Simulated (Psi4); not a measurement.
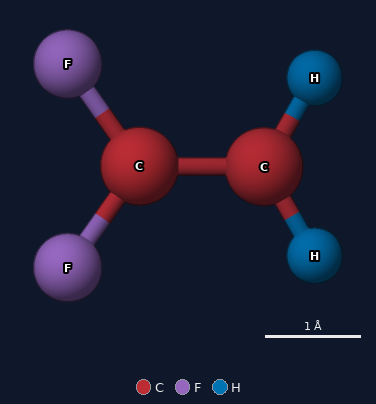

*The input geometry (ball-and-stick view, seen on its broad side).*

Bond lengths as drawn: C–C 1.31 Å, C–F 1.31 Å and C–H 1.08 Å.

## C2H2F2: energy and gradient calculation

- system: C2H2F2, SMILES C=C(F)F
- method: DCT/6-31G, RHF (Psi4 1.11)

The geometry comes from this level: PBE0-D4/def2-TZVP.

### Input (job.py)
```python
import psi4

psi4.set_memory(1600000000)
psi4.set_num_threads(1)
psi4.core.set_output_file('c2h2f2.out', False)

with open('c2h2f2.xyz') as f:
    atoms = ''.join(f.readlines()[2:])
molecule = psi4.geometry('0 1\n' + atoms + '')

options = {'basis': '6-31G', 'scf_type': 'pk', 'dct_functional': 'dc-12'}
psi4.set_options(options)

e = psi4.gradient('dct')
print('gradient / Eh bohr^-1')
print(e.np.round(6))
```

### File c2h2f2.xyz
```
6
C2H2F2
C     -0.115900     0.471000    -0.544400
C      0.105000    -0.394600     0.420100
F     -0.454900    -0.363600     1.607600
F      0.919200    -1.422100     0.343000
H      0.394200     0.360600    -1.488400
H     -0.805600     1.284800    -0.384200
```

Run on 1 thread of Intel Xeon @ 2.50GHz (Skylake/Cascade Lake), 64 GiB of memory available, shared host.

Run as:
```bash
python job.py
```

### What the program printed
```
gradient() will perform analytic gradient computation.

   => Loading Basis Set <=

    Name: 6-31G
    Role: ORBITAL
    Keyword: BASIS

         ---------------------------------------------------------
                                   SCF
                              RHF Reference
                        1 Threads,   1525 MiB Core
         ---------------------------------------------------------

  ==> Geometry <==

    Molecular point group: c1
    Full point group: C1

    Geometry (in Angstrom), charge = 0, multiplicity = 1:

       Center              X                  Y                   Z               Mass
    ------------   -----------------  -----------------  -----------------  -----------------
         C           -0.245180140724     0.960754260150    -1.070538722887    12.000000000000
         C           -0.024280140724     0.095154260150    -0.106038722887    12.000000000000
         F           -0.584180140724     0.126154260150     1.081461277113    18.998403162730
         F            0.789919859276    -0.932345739850    -0.183138722887    18.998403162730
         H            0.264919859276     0.850354260150    -2.014538722887     1.007825032230
         H           -0.934880140724     1.774554260150    -0.910338722887     1.007825032230

  Running in c1 symmetry.

  Rotational constants: A =      0.37017  B =      0.35082  C =      0.18012 [cm^-1]
  Rotational constants: A =  11097.35410  B =  10517.30964  C =   5399.77446 [MHz]
  Nuclear repulsion =  118.253191627133290

  Charge       = 0
  Multiplicity = 1
  Electrons    = 32
  Nalpha       = 16
  Nbeta        = 16

  ==> Algorithm <==

  SCF Algorithm Type is PK.
  DIIS enabled.
  MOM disabled.
  Fractional occupation disabled.
  Guess Type is SAD.
  Energy threshold   = 1.00e-10
  Density threshold  = 1.00e-10
  Integral threshold = 1.00e-12

  ==> Primary Basis <==

  Basis Set: 6-31G
    Blend: 6-31G
    Number of shells: 24
    Number of basis functions: 40
    Number of Cartesian functions: 40
    Spherical Harmonics?: false
    Max angular momentum: 1

  ==> Integral Setup <==

  Using in-core PK algorithm.
   Calculation information:
      Number of atoms:                   6
      Number of AO shells:              24
      Number of primitives:             64
      Number of atomic orbitals:        40
      Number of basis functions:        40

      Integral cutoff                 1.00e-12
      Number of threads:                 1

  Performing in-core PK
  Using 673220 doubles for integral storage.
  We computed 43582 shell quartets total.
  Whereas there are 45150 unique shell quartets.

  ==> DiskJK: Disk-Based J/K Matrices <==

    J tasked:                  Yes
    K tasked:                  Yes
    wK tasked:                  No
    Memory [MiB]:             1144
    Schwarz Cutoff:          1E-12

  Minimum eigenvalue in the overlap matrix is 5.5283525032E-03.
  Reciprocal condition number of the overlap matrix is 1.3078873616E-03.
    Using symmetric orthogonalization.

  ==> Pre-Iterations <==

  SCF Guess: Superposition of Atomic Densities via on-the-fly atomic UHF (no occupation information).

   -------------------------
    Irrep   Nso     Nmo
   -------------------------
     A         40      40
   -------------------------
    Total      40      40
   -------------------------

  ==> Iterations <==

                        Total Energy        Delta E     RMS |[F,P]|

   @RHF iter SAD:  -275.09900387301383   -2.75099e+02   0.00000e+00
   @RHF iter   1:  -275.54672201976894   -4.47718e-01   1.06055e-02 DIIS/ADIIS
   @RHF iter   2:  -275.62170416031898   -7.49821e-02   5.84175e-03 DIIS/ADIIS
   @RHF iter   3:  -275.64586431716771   -2.41602e-02   7.28802e-04 DIIS/ADIIS
   @RHF iter   4:  -275.64683748036924   -9.73163e-04   1.78234e-04 DIIS/ADIIS
   @RHF iter   5:  -275.64689573280975   -5.82524e-05   6.38497e-05 DIIS
   @RHF iter   6:  -275.64690147501284   -5.74220e-06   2.04338e-05 DIIS
   @RHF iter   7:  -275.64690219960744   -7.24595e-07   7.38624e-06 DIIS
   @RHF iter   8:  -275.64690227669138   -7.70839e-08   1.80490e-06 DIIS
   @RHF iter   9:  -275.64690228354056   -6.84918e-09   3.85597e-07 DIIS
   @RHF iter  10:  -275.64690228384973   -3.09171e-10   4.41831e-08 DIIS
   @RHF iter  11:  -275.64690228385325   -3.52429e-12   5.05856e-09 DIIS
   @RHF iter  12:  -275.64690228385336   -1.13687e-13   9.01401e-10 DIIS
   @RHF iter  13:  -275.64690228385331    5.68434e-14   2.38873e-10 DIIS
   @RHF iter  14:  -275.64690228385348   -1.70530e-13   1.03912e-10 DIIS
   @RHF iter  15:  -275.64690228385308    3.97904e-13   1.83302e-11 DIIS
  Energy and wave function converged.

  ==> Post-Iterations <==

    Orbital Energies [Eh]
    ---------------------

    Doubly Occupied:

       1A    -26.348441     2A    -26.348395     3A    -11.445588
       4A    -11.261194     5A     -1.720306     6A     -1.646674
       7A     -1.088772     8A     -0.883587     9A     -0.796992
      10A     -0.767242    11A     -0.754946    12A     -0.687057
      13A     -0.661040    14A     -0.638641    15A     -0.604783
      16A     -0.399738

    Virtual:

      17A      0.172039    18A      0.262521    19A      0.268105
      20A      0.356072    21A      0.439519    22A      0.467697
      23A      0.717578    24A      0.734640    25A      0.799522
      26A      0.815713    27A      0.838827    28A      0.937687
      29A      1.065439    30A      1.201952    31A      1.284514
      32A      1.316976    33A      1.496489    34A      1.534465
      35A      1.628904    36A      1.629247    37A      1.750056
      38A      1.769994    39A      2.398976    40A      2.659419

    Final Occupation by Irrep:
              A
    DOCC [    16 ]
    NA   [    16 ]
    NB   [    16 ]

  @RHF Final Energy:  -275.64690228385308

   => Energetics <=

    Nuclear Repulsion Energy =            118.2531916271332904
    One-Electron Energy =                -615.6933947605073172
    Two-Electron Energy =                 221.7933008495209606
    Total Energy =                       -275.6469022838530805

Computation Completed

Properties will be evaluated at   0.000000,   0.000000,   0.000000 [a0]

Properties computed using the SCF density matrix

 Multipole Moments:

 ------------------------------------------------------------------------------------
     Multipole            Electronic (a.u.)      Nuclear  (a.u.)        Total (a.u.)
 ------------------------------------------------------------------------------------

 L = 1.  Multiply by 2.5417464519 to convert [e a0] to [Debye]
 Dipole X            :          0.6873760           -0.8221528           -0.1347768
 Dipole Y            :         -2.6932775            3.2212958            0.5280183
 Dipole Z            :          3.0010206           -3.5894198           -0.5883991
 Magnitude           :                                                    0.8019861

 ------------------------------------------------------------------------------------

	total time  =          1 seconds =       0.02 minutes
 MINTS: Wrapper to libmints.

   Calculation information:
      Number of threads:                 1
      Number of atoms:                   6
      Number of AO shells:              24
      Number of SO shells:              24
      Number of primitives:             64
      Number of atomic orbitals:        40
      Number of basis functions:        40

      Number of irreps:                  1
      Integral cutoff                 1.00e-12
      Number of functions per irrep: [  40 ]

 OEINTS: Overlap, kinetic, potential, dipole, and quadrupole integrals
         stored in file 35.

      Computing two-electron integrals...done
      Computed 328022 non-zero two-electron integrals.
        Stored in file 33.

	***********************************************************************************
	*                             Density Cumulant Theory                             *
	***********************************************************************************

	Transforming two-electron integrals (transformation type: restricted)...
	Computing MP2 amplitude guess...

	*Total Hartree-Fock energy        = -275.646902283853080
	 Total MP2 correlation energy     =   -0.418530426574916
	*Total MP2 energy                 = -276.065432710428013

	DCT Functional:    		 DC-12
	DCT Type:          		 CONV
	Algorithm:          		 SIMULTANEOUS
	AO-Basis Integrals: 		 DISK

	*=================================================================================*
	* Cycle  RMS [F, Kappa]   RMS Lambda Error   delta E        Total Energy     DIIS *
	*---------------------------------------------------------------------------------*
	* 1        3.247e-04         3.863e-04     -1.461e-03   -276.066894032976109  S   *
	* 2        2.330e-04         1.506e-04     -3.227e-02   -276.099167962853585  S   *
	* 3        1.701e-04         7.885e-05      1.421e-02   -276.084955079634653  S   *
	* 4        1.067e-04         3.621e-04      3.417e-03   -276.081538481408529  S/E *
	* 5        2.599e-05         3.310e-04      1.854e-03   -276.079684370413304  S/E *
	* 6        1.195e-05         4.415e-05     -2.850e-03   -276.082534435880632  S/E *
	* 7        5.099e-06         2.960e-05      1.884e-03   -276.080650028105595  S/E *
	* 8        1.848e-06         1.502e-05      1.250e-03   -276.079399979014795  S/E *
	* 9        1.209e-06         1.144e-05      4.083e-04   -276.078991641529115  S/E *
	* 10       2.041e-06         6.391e-06     -1.201e-04   -276.079111691826199  S/E *
	* 11       2.795e-07         1.230e-05      6.262e-06   -276.079105429512424  S/E *
	* 12       4.027e-07         1.282e-05      4.326e-06   -276.079101103921801  S/E *
	* 13       3.421e-07         1.339e-05      1.318e-06   -276.079099785603375  S/E *
	* 14       1.688e-07         8.501e-06     -2.979e-07   -276.079100083478806  S/E *
	* 15       1.600e-07         3.738e-06      8.077e-07   -276.079099275782823  S/E *
	* 16       6.826e-08         1.176e-06      3.857e-06   -276.079095419091402  S/E *
	* 17       3.051e-08         3.498e-07     -2.088e-06   -276.079097506771689  S/E *
	* 18       8.928e-09         7.495e-08     -2.501e-07   -276.079097756838735  S/E *
	* 19       1.674e-09         2.870e-08     -1.148e-07   -276.079097871686145  S/E *
	* 20       1.563e-09         1.848e-08     -1.772e-09   -276.079097873458636  S/E *
	* 21       8.993e-11         2.612e-09     -1.198e-09   -276.079097874656838  S/E *
	* 22       1.189e-10         9.855e-10     -2.101e-09   -276.079097876757942  S/E *
	* 23       3.533e-11         4.732e-10     -2.195e-09   -276.079097878953121  S/E *
	* 24       9.024e-12         6.246e-11     -1.234e-09   -276.079097880186623  S/E *
	*=================================================================================*

	*   DC-12 SCF Energy                                 =    -275.181664795841868
	*   DC-12 Lambda Energy                              =      -0.897433084344779
	*   DC-12 Total Energy                               =    -276.079097880186623

	Orbital occupations:
		Doubly occupied orbitals
		   1A        2.0000     2A        2.0000     3A        1.9999     4A        1.9999
		   5A        1.9900     6A        1.9898     7A        1.9826     8A        1.9814
		   9A        1.9806    10A        1.9796    11A        1.9786    12A        1.9760
		  13A        1.9737    14A        1.9712    15A        1.9701    16A        1.9123

		Virtual orbitals
		  17A        0.0814    18A        0.0255    19A        0.0175    20A        0.0140
		  21A        0.0139    22A        0.0131    23A        0.0115    24A        0.0112
		  25A        0.0109    26A        0.0101    27A        0.0095    28A        0.0090
		  29A        0.0089    30A        0.0086    31A        0.0086    32A        0.0086
		  33A        0.0085    34A        0.0080    35A        0.0071    36A        0.0070
		  37A        0.0065    38A        0.0062    39A        0.0043    40A        0.0038

	total time  =         11 seconds =       0.18 minutes
```

### Standard output
```
Traceback (most recent call last):
  [frames left out]
RuntimeError: Density matrices, properties, and analytic gradients not implemented in DC-12 functional
```

### What the run reported

```json
{"quantity": "outcome", "value": "refused by the program"}
```

### Diagnosis

The program refused the input: “RuntimeError: Density matrices, properties, and analytic gradients not implemented in DC-12 functional”

Timing: the Psi4 run behind this (6 atoms in its input) lasted 14 s of wall time on one thread of Intel Xeon Platinum 8259CL (Skylake/Cascade Lake). The machine was shared, so the time is rough.
